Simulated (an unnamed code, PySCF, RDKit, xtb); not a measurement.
**Isomers of SiCOF6, a sample narrowed down**

Which of a sample of isomers of SiCOF6 is the most stable in the gas at 298.15 K, and what are its properties? The sample is small against all isomers, and the most stable one of this formula need not be in it. One structure proposed beforehand is put among the starts (marked given), to see whether the search confirms or beats it.

The funnel: GFN2-xTB relaxations, single points with a density functional, relaxations at PBE0-D4/def2-SVP, harmonic vibrations (at GFN2-xTB), and a last energy at a higher level. All values are calculated.

### 1 Drawing up candidates

Isomers were drawn by moving bonds and hydrogen atoms under normal valences; this is a sample, not all of them. O–O, O–halogen and N–halogen bonds and N–N–N chains are not drawn. That gives 1 candidate.

| label | SMILES | spin |
| --- | --- | --- |
| c363 | FC(F)(F)O[Si](F)(F)F | singlet |

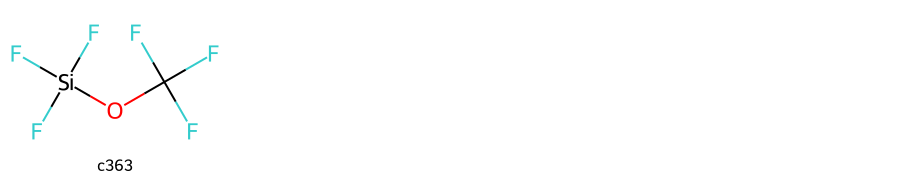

Structural formulas of the candidates.

Candidates are built by distance geometry, with a force field where one applies, in up to four conformers (letters a to d).

### 2 Cheap relaxation of all starts

All 2 starts are relaxed the same way. One of them, c363a (given structure), in full:

Input file start.xyz:

```xyz
9
c363a
C      0.699600    -0.334700    -1.012500
F      0.496100    -1.693100    -0.866100
F     -0.283400     0.245200    -1.784100
F      1.954400    -0.194900    -1.667300
F     -1.450300     1.550500     0.454800
F     -1.326400    -0.997700     0.956200
F     -0.252300     0.712000     2.633300
O      0.830500     0.277900     0.212900
Si    -0.579700     0.388500     1.055800
```

The run is started by

```
$ xtb start.xyz --gfn 2 --opt
```

Standard output, cut to the lines that bear on the results:

```text
* xtb version 6.7.1
[...]
          :  # basis functions                  42          :
[...]
          :  # electrons                        56          :
[...]
          :  Hamiltonian                  GFN2-xTB          :
[...]
          :  net charge                          0          :
          :  unpaired electrons                  0          :
[...]
   *** convergence criteria satisfied after 12 iterations ***
[...]
   *** GEOMETRY OPTIMIZATION CONVERGED AFTER 16 ITERATIONS ***
[...]
   *** convergence criteria satisfied after 3 iterations ***
[...]
         ::                     SUMMARY                     ::
         :::::::::::::::::::::::::::::::::::::::::::::::::::::
         :: total energy             -36.584977784351 Eh    ::
         :: gradient norm              0.000884274885 Eh/a0 ::
         :: HOMO-LUMO gap             10.789262007113 eV    ::
         ::.................................................::
         :: SCC energy               -36.699642381632 Eh    ::
         :: -> isotropic ES            0.112204621878 Eh    ::
         :: -> anisotropic ES         -0.002017411206 Eh    ::
         :: -> anisotropic XC         -0.030005991348 Eh    ::
         :: -> dispersion             -0.006071533385 Eh    ::
         :: repulsion energy           0.114664597281 Eh    ::
         :: add. restraining           0.000000000000 Eh    ::
         :: total charge               0.000000000000 e     ::
         :::::::::::::::::::::::::::::::::::::::::::::::::::::
[...]
        28        2.0000           -0.5704394             -15.5224 (HOMO)
        29                         -0.1739413              -4.7332 (LUMO)
[...]
     #   Z          covCN         q      C6AA      α(0)
     1   6          3.294     0.632    15.962     6.408
     2   9          0.792    -0.195    11.179     3.950
     3   9          0.792    -0.198    11.219     3.957
     4   9          0.793    -0.177    11.005     3.919
     5   9          0.705    -0.174    10.982     3.913
     6   9          0.705    -0.175    10.996     3.915
     7   9          0.705    -0.174    10.977     3.912
     8   8          1.627    -0.318    19.334     5.935
     9  14          2.973     0.779   158.251    27.484
[...]
     #   Z sym  total        # sym  WBO       # sym  WBO       # sym  WBO
 ---------------------------------------------------------------------------
     1   6      3.886 --     8      1.065     4      0.957     2      0.939
                             3      0.938
     2   9      1.086 --     1      0.939
     3   9      1.084 --     1      0.938
     4   9      1.102 --     1      0.957
     5   9      1.308 --     9      1.163
     6   9      1.306 --     9      1.162
     7   9      1.307 --     9      1.166
     8   8      2.321 --     1      1.065     9      1.003
     9  14      4.513 --     7      1.166     5      1.163     6      1.162
                             8      1.003
 ---------------------------------------------------------------------------
[...]
molecular dipole:
                 x           y           z       tot (Debye)
 q only:       -0.235       0.176       0.489
   full:       -0.062       0.122       0.303       0.845
molecular quadrupole (traceless):
[...]
          | TOTAL ENERGY              -36.584977784351 Eh   |
          | GRADIENT NORM               0.000884274885 Eh/α |
          | HOMO-LUMO GAP              10.789262007113 eV   |
           -------------------------------------------------
[...]
```

### 3 What the search left

2 of the 2 relaxations converged; the search merged 1 into others by its test of bonds and energy. 1 distinct structure remains:

| label | start | SMILES after | spin | energy (kcal/mol) |
| --- | --- | --- | --- | --- |
| c363a | given | FC(F)(F)O[Si](F)(F)F | singlet | 0.0 |

### 4 Single points on the low minima

A choice of the minima (the low ones first, few conformers of a pattern, up to a cap) and the lowest that fell apart get a single point at r2SCAN-D4/def2-SVP on the tight-binding geometry, and one at HF/STO-3G for comparison. Some singlets are also tried as triplets at the same geometry (label ending in t). The first, c363a:

Input file input.yaml:

```yaml
crystal:
  periodic: [false, false, false]
  atoms:
    - {symbol: C, position_ang: [0.769356, -0.343551, -1.050909]}
    - {symbol: F, position_ang: [0.555924, -1.658894, -1.122683]}
    - {symbol: F, position_ang: [-0.075165, 0.219861, -1.918965]}
    - {symbol: F, position_ang: [1.995651, -0.121422, -1.499931]}
    - {symbol: F, position_ang: [-1.579154, 1.502635, 0.544414]}
    - {symbol: F, position_ang: [-1.531952, -0.923654, 1.275210]}
    - {symbol: F, position_ang: [-0.035710, 0.790156, 2.478836]}
    - {symbol: O, position_ang: [0.642383, 0.122646, 0.172475]}
    - {symbol: Si, position_ang: [-0.652832, 0.365922, 1.104552]}
basis:
  gaussian:
    orbitals: def2-SVP
hamiltonian:
  xc: r2scan
  dispersion: d4
scf:
  lower_state_search: "off"
output: {orbitals: {seedname: orbitals}}
```

The run is started by

```
$ dft run input.yaml --threads 2 --pin off --max-ram 6090MiB --events-out events.jsonl --progress --plain --runs-dir runs
```

Standard output, cut to the lines that bear on the results:

```text
Warning: RAYON_NUM_THREADS=2 ignored (pool sized by the plan → 2); use --threads N
Functional definition: r2SCAN
  name "r2SCAN"
[...]
1385 factors; their error is unknown
[...]
mean field -27242.93030794 eV, -1001.1592228953 hartree, gradient 3.8e-6 eV, S^2 0.000000; 0 other end points of the search recorded, 0 dependent functions left out
reference -27242.93031419 eV, -1001.1592231252 hartree; 41, 41 occupied and 89, 89 virtual orbitals, 1385 factors
Total energy: -27242.98736970 eV, -1001.1613198763 hartree
Checks for a lower state left out: stability, starts, cluster_reference, orbital_swaps, neighbouring_geometries, increment
```

It took 3 s on 2 threads of Arm Neoverse V1, shared host; peak memory 0.17 GiB.

Relative energies in kcal/mol, each column from its lowest structure that stays in one piece:

| label | SMILES | spin | GFN2-xTB | HF/STO-3G | r2SCAN-D4/def2-SVP |
| --- | --- | --- | --- | --- | --- |
| c363a | FC(F)(F)O[Si](F)(F)F | singlet | 0.0 | 0.0 | 0.0 |
| c363at | FC(F)(F)O[Si](F)(F)F | triplet | – | – | 237.0 |

### 5 Relaxing the best candidates

2 candidates are relaxed at PBE0-D4/def2-SVP (chosen among the lowest in one piece, with other spins of them). The first, c363a:

Changes to input.yaml since step 4:

```diff
@@ -16,3 +16,3 @@
 hamiltonian:
-  xc: r2scan
+  xc: {name: PBE0}
   dispersion: d4
@@ -20,2 +20,3 @@
   lower_state_search: "off"
-output: {orbitals: {seedname: orbitals}}
+relax:
+  f_tol: 0.006
```

The run is started by

```
$ dft run input.yaml --threads 2 --pin off --max-ram 6090MiB --events-out events.jsonl --progress --plain --runs-dir runs
```

Standard output, cut to the lines that bear on the results:

```text
Warning: RAYON_NUM_THREADS=2 ignored (pool sized by the plan → 2); use --threads N
[...]
Functional definition: PBE0
  name "PBE0"
[...]
1308 factors; integrals over basis functions are off by at most 3.8e-4 eV
[...]
mean field -27229.88874226 eV, -1000.6799541967 hartree, gradient 1.5e-6 eV, S^2 0.000000; 0 other end points of the search recorded, 0 dependent functions left out
[...]
reference -27229.88875957 eV, -1000.6799548327 hartree; 41, 41 occupied and 89, 89 virtual orbitals, 1308 factors
relax step   1: F+E_penalty+E_count = -27230.07977146 eV  Δ(F+E_penalty+E_count) = +0.000e0 eV  max|allowed force component| = 1.936e0 eV/Å  Δτ_max = 0.0000 Å  (16 SCF iters, accepted)
[...]
relax step   4: F+E_penalty+E_count = -27230.16853304 eV  Δ(F+E_penalty+E_count) = -3.389e-3 eV  max|allowed force component| = 6.959e-2 eV/Å  Δτ_max = 0.0806 Å  (18 SCF iters, accepted)
[...]
Atom 0 at     0.782057    -0.402237    -1.056953 Å, force     0.000461     0.000578    -0.001920 eV/Å
Atom 1 at     0.888831    -1.720727    -1.009129 Å, force    -0.000480    -0.000620     0.000090 eV/Å
Atom 2 at    -0.298009    -0.102762    -1.781409 Å, force    -0.000380    -0.000510    -0.000642 eV/Å
Atom 3 at     1.844489     0.087261    -1.661849 Å, force     0.000935     0.001048    -0.000550 eV/Å
Atom 4 at    -1.374352     1.743582     0.617565 Å, force    -0.000897    -0.000972     0.000368 eV/Å
Atom 5 at    -1.663997    -0.794452     1.011634 Å, force    -0.000989    -0.000092    -0.000214 eV/Å
Atom 6 at    -0.136898     0.606412     2.585205 Å, force     0.001201     0.000617     0.001130 eV/Å
Atom 7 at     0.690035     0.117742     0.182015 Å, force    -0.001560    -0.001635     0.004442 eV/Å
Atom 8 at    -0.643655     0.418880     1.095921 Å, force     0.001708     0.001587    -0.002704 eV/Å
Dipole moment:    -0.006388     0.022378     0.047929 e Å
Checks for a lower state left out: stability, starts, cluster_reference, orbital_swaps, neighbouring_geometries, increment
```

Wall time 47 s (2 threads of Arm Neoverse V1, shared host); peak memory 0.29 GiB.

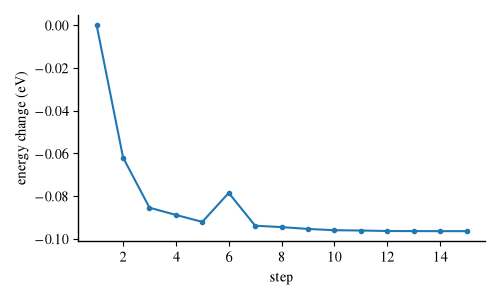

Energy along the run, all evaluated steps.

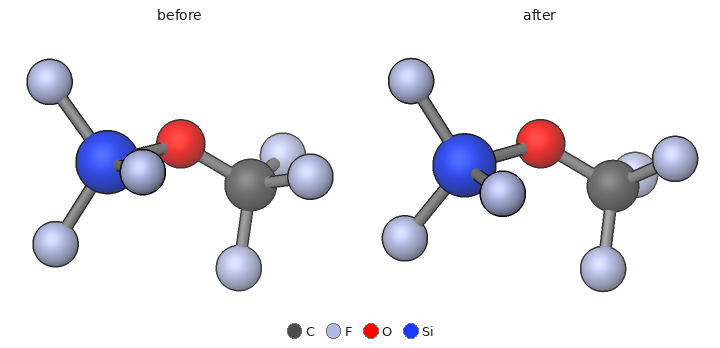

Before and after, at one scale.

After the run. Bond lengths: C1–F2 1.324 Å, C1–F3 1.335 Å, C1–F4 1.317 Å, C1–O8 1.347 Å, F5–Si9 1.587 Å, F6–Si9 1.588 Å, F7–Si9 1.584 Å, O8–Si9 1.645 Å. Some angles: F2–C1–F3 108.0°, F2–C1–F4 108.8°, F2–C1–O8 110.9°, F3–C1–F4 108.7°, F3–C1–O8 110.9°, F4–C1–O8 109.5°, C1–O8–Si9 129.6°, F5–Si9–F6 109.0°, F5–Si9–F7 109.4°, F5–Si9–O8 111.0°.

### 6 After refinement

| label | spin | r2SCAN-D4/def2-SVP (kcal/mol) | PBE0-D4/def2-SVP, relaxed (kcal/mol) | time | note |
| --- | --- | --- | --- | --- | --- |
| c363a | singlet | 0.0 | 0.0 | 47 s |  |
| c363at | triplet | 237.0 | 126.4 | 8.1 min | fell apart (F[Si](F)F.[O]C(F)(F)F) |

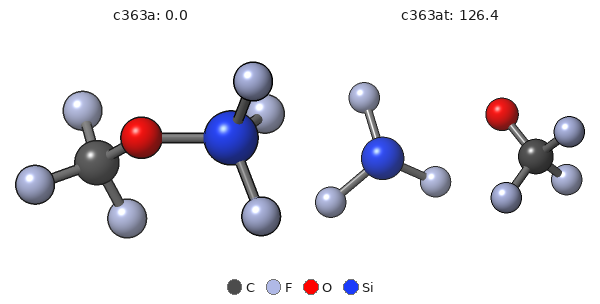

The relaxed structures, with energies at PBE0-D4/def2-SVP in kcal/mol.

### 7 Are they minima? Harmonic frequencies

The lowest few go on as finalists (c363at drops out). In this search the thermal terms come from GFN2-xTB at its own nearest minimum. The first, c363a:

Input file start.xyz:

```xyz
9
c363a
C      0.782057    -0.402237    -1.056953
F      0.888831    -1.720727    -1.009129
F     -0.298009    -0.102762    -1.781409
F      1.844489     0.087261    -1.661849
F     -1.374352     1.743582     0.617565
F     -1.663997    -0.794452     1.011634
F     -0.136898     0.606412     2.585205
O      0.690035     0.117742     0.182015
Si    -0.643655     0.418880     1.095921
```

The run is started by

```
$ xtb start.xyz --gfn 2 --ohess tight
```

Standard output, cut to the lines that bear on the results:

```text
* xtb version 6.7.1
[...]
          :  # basis functions                  42          :
[...]
          :  # electrons                        56          :
[...]
          :  Hamiltonian                  GFN2-xTB          :
[...]
          :  net charge                          0          :
          :  unpaired electrons                  0          :
[...]
   *** convergence criteria satisfied after 12 iterations ***
[...]
   *** GEOMETRY OPTIMIZATION CONVERGED AFTER 44 ITERATIONS ***
[...]
   *** convergence criteria satisfied after 3 iterations ***
[...]
         ::                     SUMMARY                     ::
         :::::::::::::::::::::::::::::::::::::::::::::::::::::
         :: total energy             -36.585008172832 Eh    ::
         :: gradient norm              0.000155708907 Eh/a0 ::
         :: HOMO-LUMO gap             10.798779781962 eV    ::
         ::.................................................::
         :: SCC energy               -36.699704659632 Eh    ::
         :: -> isotropic ES            0.112171329589 Eh    ::
         :: -> anisotropic ES         -0.001969056576 Eh    ::
         :: -> anisotropic XC         -0.030025751204 Eh    ::
         :: -> dispersion             -0.006069975378 Eh    ::
         :: repulsion energy           0.114696486800 Eh    ::
         :: add. restraining           0.000000000000 Eh    ::
         :: total charge               0.000000000000 e     ::
         :::::::::::::::::::::::::::::::::::::::::::::::::::::
[...]
        28        2.0000           -0.5708531             -15.5337 (HOMO)
        29                         -0.1740054              -4.7349 (LUMO)
[...]
molecular dipole:
                 x           y           z       tot (Debye)
 q only:       -0.232       0.164       0.491
   full:       -0.057       0.114       0.305       0.840
molecular quadrupole (traceless):
[...]
          | TOTAL ENERGY              -36.585008172833 Eh   |
          | TOTAL ENTHALPY            -36.547669565365 Eh   |
          | TOTAL FREE ENERGY         -36.594313663328 Eh   |
          | GRADIENT NORM               0.000155687001 Eh/α |
[...]
```

### 8 Zero-point energy and free-energy terms

As xtb prints them, at 298.15 K, with its own treatment of low modes:

| label | SMILES | spin | lowest mode (cm⁻¹) | zero-point (kcal/mol) | G − E (kcal/mol) |
| --- | --- | --- | --- | --- | --- |
| c363a | FC(F)(F)O[Si](F)(F)F | singlet | 10 | 16.9 | -5.8 |

### 9 Last filter: a higher level

Each finalist gets a single point at CCSD(T)/def2-SVP + MP2/def2-TZVPP - MP2/def2-SVP.

c363a, CCSD(T)/def2-SVP:

Input file input.yaml:

```yaml
crystal:
  periodic: [false, false, false]
  atoms:
    - {symbol: C, position_ang: [0.782057, -0.402237, -1.056953]}
    - {symbol: F, position_ang: [0.888831, -1.720727, -1.009129]}
    - {symbol: F, position_ang: [-0.298009, -0.102762, -1.781409]}
    - {symbol: F, position_ang: [1.844489, 0.087261, -1.661849]}
    - {symbol: F, position_ang: [-1.374352, 1.743582, 0.617565]}
    - {symbol: F, position_ang: [-1.663997, -0.794452, 1.011634]}
    - {symbol: F, position_ang: [-0.136898, 0.606412, 2.585205]}
    - {symbol: O, position_ang: [0.690035, 0.117742, 0.182015]}
    - {symbol: Si, position_ang: [-0.643655, 0.418880, 1.095921]}
basis:
  gaussian: {orbitals: def2-SVP}
correlation: {method: ccsd_t, frozen_orbitals: {O: 1, C: 1, F: 1, Si: 5}}
```

The run is started by

```
$ dft run input.yaml --threads 2 --pin off --max-ram 6090MiB --events-out events.jsonl --progress --plain --runs-dir runs
```

Standard output, cut to the lines that bear on the results:

```text
Warning: RAYON_NUM_THREADS=2 ignored (pool sized by the plan → 2); use --threads N
Functional definition: HF
  name "HF"
[...]
1214 factors; integrals over basis functions are off by at most 1.0e-3 eV
[...]
mean field -27154.18930845 eV, -997.8980513150 hartree, gradient 1.7e-6 eV, S^2 0.000000; 0 other end points of the search recorded, 0 dependent functions left out
13 core orbitals not correlated: weight in the atoms' cores, before any rotation towards them, 1.000 or more for the frozen orbitals, at most 0.000 for the correlated occupied ones
reference -27154.18930845 eV, -997.8980513150 hartree; 28, 28 occupied and 89, 89 virtual orbitals, 1214 factors
second order -40.59411489 eV of doubles, -0.00000000 eV of singles
cycle   1  -40.08828695 eV  change    5.1e-1 eV  update   1.3e-1
[...]
cycle   9  -41.00440714 eV  change    1.1e-5 eV  update   7.8e-6
perturbative correction -0.74063618 eV, -0.0272178776 hartree
Total energy: -27195.93435177 eV, -999.4321533612 hartree
```

It took 58 s on 2 threads of Arm Neoverse V1, shared host; peak memory 0.99 GiB.

### 10 c363a at MP2/def2-TZVPP

Changes to input.yaml since step 9:

```diff
@@ -13,3 +13,3 @@
 basis:
-  gaussian: {orbitals: def2-SVP}
-correlation: {method: ccsd_t, frozen_orbitals: {O: 1, C: 1, F: 1, Si: 5}}
+  gaussian: {orbitals: def2-TZVPP}
+correlation: {method: mp2, frozen_orbitals: {O: 1, C: 1, F: 1, Si: 5}}
```

The run is started by

```
$ dft run input.yaml --threads 2 --pin off --max-ram 6090MiB --events-out events.jsonl --progress --plain --runs-dir runs
```

Standard output:

```text
Warning: RAYON_NUM_THREADS=2 ignored (pool sized by the plan → 2); use --threads N
[... 2 set-up lines as earlier in the session ...]
  exchange = exact_x
  correlation = 0
1918 factors; integrals over basis functions are off by at most 9.2e-4 eV
mean field evaluation 1: about -27175.2745 eV, gradient 6.4e1 eV
mean field evaluation 2: about -27175.6095 eV, gradient 6.5e1 eV
mean field evaluation 4: about -27182.0519 eV, gradient 3.6e0 eV
mean field evaluation 8: about -27182.1183 eV, gradient 3.4e-1 eV
mean field -27182.11858946 eV, -998.9244334609 hartree, gradient 2.8e-6 eV, S^2 0.000000; 0 other end points of the search recorded, 0 dependent functions left out
13 core orbitals not correlated: weight in the atoms' cores, before any rotation towards them, 1.000 or more for the frozen orbitals, at most 0.000 for the correlated occupied ones
reference -27182.11858946 eV, -998.9244334609 hartree; 28, 28 occupied and 249, 249 virtual orbitals, 1918 factors
second order -53.72034708 eV of doubles, -0.00000000 eV of singles
Total energy: -27235.83893654 eV, -1000.8986198032 hartree
```

Run time: 12 s. Hardware: 2 threads of Arm Neoverse V1, shared host; peak memory 0.89 GiB.

### 11 Putting it together

Energies in kcal/mol from c363a; G adds the thermal terms to the CCSD(T)/def2-SVP + MP2/def2-TZVPP - MP2/def2-SVP energy. The columns left of the relaxed level are at the tight-binding geometries.

| label | SMILES | spin | GFN2-xTB | HF/STO-3G | r2SCAN-D4/def2-SVP | PBE0-D4/def2-SVP | HF/def2-SVP | MP2/def2-SVP | CCSD(T)/def2-SVP + MP2/def2-TZVPP - MP2/def2-SVP | G | share at equilibrium | T1 |
| --- | --- | --- | --- | --- | --- | --- | --- | --- | --- | --- | --- | --- |
| c363a | FC(F)(F)O[Si](F)(F)F | singlet | 0.0 | 0.0 | 0.0 | 0.0 | 0.0 | 0.0 | 0.0 | 0.0 | 100.0 % | 0.011 |

Lowest found: c363a, `FC(F)(F)O[Si](F)(F)F`, a singlet. Bond lengths: C1–F2 1.324 Å, C1–F3 1.335 Å, C1–F4 1.317 Å, C1–O8 1.347 Å, F5–Si9 1.587 Å, F6–Si9 1.588 Å, F7–Si9 1.584 Å, O8–Si9 1.645 Å. Some angles: F2–C1–F3 108.0°, F2–C1–F4 108.8°, F2–C1–O8 110.9°, F3–C1–F4 108.7°, F3–C1–O8 110.9°, F4–C1–O8 109.5°, C1–O8–Si9 129.6°, F5–Si9–F6 109.0°, F5–Si9–F7 109.4°, F5–Si9–O8 111.0°.

```xyz
9

C     0.7821   -0.4022   -1.0570
F     0.8888   -1.7207   -1.0091
F    -0.2980   -0.1028   -1.7814
F     1.8445    0.0873   -1.6618
F    -1.3744    1.7436    0.6176
F    -1.6640   -0.7945    1.0116
F    -0.1369    0.6064    2.5852
O     0.6900    0.1177    0.1820
Si   -0.6437    0.4189    1.0959
```

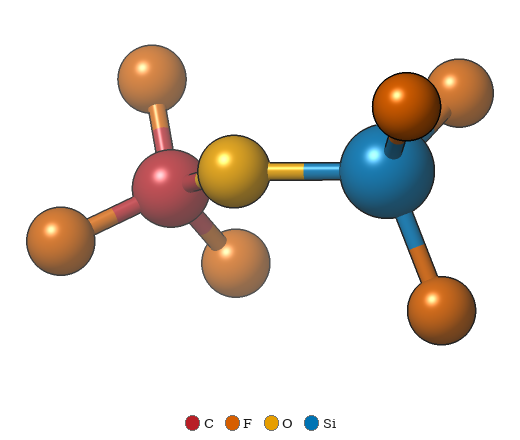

The lowest structure found, seen from a chosen angle (carbon red, fluorine orange, oxygen amber, silicon blue).

(Part 1 of 2 ends here.)
